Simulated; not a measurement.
# O2 (oxygen) at RPA@PBE0/aug-cc-pVTZ

What is the vertical electron affinity of O2 (oxygen) at RPA@PBE0/aug-cc-pVTZ? 

The calculation is run with an electronic-structure code.

### 1 Starting point

O2: 2 atoms, total charge 0, spin state triplet. SMILES: `O=O`. Geometry: relaxed at PBE0-D4/def2-TZVP.

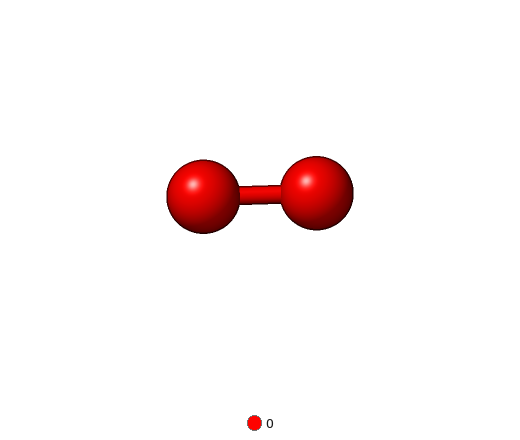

The structure, seen from a chosen angle (oxygen red).

### 2 A single-point energy at RPA@PBE0/aug-cc-pVTZ

run.yaml reads:

```yaml
crystal:
  periodic: [false, false, false]
  atoms:
    - {symbol: O, position_ang: [0.509550, -0.164850, 0.262450]}
    - {symbol: O, position_ang: [-0.509550, 0.164850, -0.262450]}
basis:
  gaussian: {orbitals: aug-cc-pVTZ}
magnetization: {spin_polarized: true, initial_magnetization: 2}
hamiltonian: {xc: {name: PBE0}}
correlation: {method: rpa, frozen_orbitals: {O: 1}}
accuracy: high
```

On the command line:

```bash
$ dft run run.yaml --threads 1 --pin off --max-ram 3480MiB --events-out events.jsonl --progress --plain --runs-dir runs
```

What it wrote:

```text
Warning: RAYON_NUM_THREADS=1 ignored (pool sized by the plan → 1); use --threads N
Functional definition: PBE0
  name "PBE0"
  parameter a = 0.25
  parameter kappa = 0.804
  parameter beta = 0.06672455060314922
  exchange = (1 - a)*pbe_x(kappa = kappa, mu = beta*pi^2/3) + a*exact_x
  correlation = pbe_c(beta = beta)
1291 factors; integrals over basis functions are off by at most 3.5e-9 eV
mean field evaluation 1: about -4087.5576 eV, gradient 1.2e1 eV
mean field evaluation 2: about -4087.5561 eV, gradient 1.2e1 eV
mean field evaluation 4: about -4087.9668 eV, gradient 1.2e0 eV
mean field evaluation 8: about -4087.9713 eV, gradient 4.3e-3 eV
mean field evaluation 16: about -4087.9713 eV, gradient 1.9e-8 eV
mean field -4087.97132957 eV, -150.2301754351 hartree, gradient 1.9e-8 eV, S^2 2.010039; 0 other end points of the search recorded, 0 dependent functions left out
2 core orbitals not correlated: weight in the atoms' cores, before any rotation towards them, 1.000 or more for the frozen orbitals, at most 0.000 for the correlated occupied ones
reference -4072.63933594 eV, -149.6667350618 hartree; 7, 5 occupied and 83, 85 virtual orbitals, 1291 factors
Total energy: -4089.57239226 eV, -150.2890134040 hartree
```

Wall time 4.8 s (1 thread of Arm Neoverse V1, shared host); peak memory 0.2 GiB.

### 3 The doublet anion, same level

input.yaml reads:

```yaml
crystal:
  periodic: [false, false, false]
  atoms:
    - {symbol: O, position_ang: [0.509550, -0.164850, 0.262450]}
    - {symbol: O, position_ang: [-0.509550, 0.164850, -0.262450]}
basis:
  gaussian: {orbitals: aug-cc-pVTZ}
accuracy: high
hamiltonian: {xc: pbe0}
total_charge: -1
magnetization: {spin_polarized: true, initial_magnetization: 1}
correlation: {method: rpa, frozen_orbitals: {O: 1}}
```

On the command line:

```bash
$ dft run input.yaml --threads 1 --pin off --max-ram 3480MiB --events-out events.jsonl --progress --plain --runs-dir runs
```

What it wrote, cut to the lines that bear on the results:

```text
Warning: RAYON_NUM_THREADS=1 ignored (pool sized by the plan → 1); use --threads N
[... 2 set-up lines as earlier in the session ...]
[...]
1291 factors; integrals over basis functions are off by at most 3.5e-9 eV
[...]
mean field -4087.70716414 eV, -150.2204675346 hartree, gradient 5.5e-8 eV, S^2 0.756190; 3 other end points of the search recorded, 0 dependent functions left out
2 core orbitals not correlated: weight in the atoms' cores, before any rotation towards them, 1.000 or more for the frozen orbitals, at most 0.000 for the correlated occupied ones
reference -4071.44215849 eV, -149.6227396018 hartree; 7, 6 occupied and 83, 84 virtual orbitals, 1291 factors
Total energy: -4089.39743131 eV, -150.2825837077 hartree
```

It took 11 s on 1 thread of Arm Neoverse V1, shared host; peak memory 0.26 GiB.

### 4 Outcome

At RPA@PBE0/aug-cc-pVTZ, 2 core orbitals frozen:

| quantity | value |
| --- | --- |
| triplet O2: total energy | -150.28901 Eh |
| triplet O2: RPA correlation energy (valence) | -622.3 mEh |
| triplet O2: ⟨S²⟩ of the reference determinant | 2.010 |
| doublet anion: total energy | -150.28258 Eh |
| doublet anion: RPA correlation energy (valence) | -659.8 mEh |
| doublet anion: ⟨S²⟩ of the reference determinant | 0.756 |
| vertical electron affinity (to the doublet anion) | -0.175 eV |

**Reading.** The anion lies 0.17 eV (4.0 kcal/mol) above the neutral: the electron isn't bound at this level, and such a value depends on the basis.
